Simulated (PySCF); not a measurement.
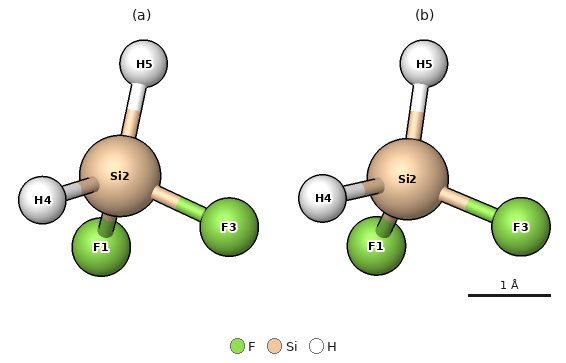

The structure of SiH2F2 before (left) and after (right) a relaxation, at one scale.

A ball-and-stick model, seen from a free direction.

The start comes from GFN2-xTB. Its atoms were then displaced at random by about 0.03 Å.

Method: PySCF 2.14.0, density-fitted response routines, PBE0-D3(BJ)/def2-SVP geometry optimisation, gas phase. 

Describe what moved and what it gained.

Answer. F3 moves most after the best rigid fit: 0.13 Å. Largest moves by element: F 0.13 Å, Si 0.07 Å, H 0.05 Å. Near-neighbour distances that change, for instance: Si2–F3 1.557 → 1.612 Å, F1–Si2 1.578 → 1.612 Å, Si2–H4 1.451 → 1.480 Å, Si2–H5 1.460 → 1.480 Å. Among the angles between lasting bonds that change: F1–Si2–F3 98.7° → 107.8°, H4–Si2–H5 120.7° → 114.8°, F1–Si2–H4 112.5° → 108.5°. The energy falls by 23.9 kJ/mol in 12 geometry steps. The run took 7.1 s on 1 thread of Arm Neoverse V2, with other jobs on the host.
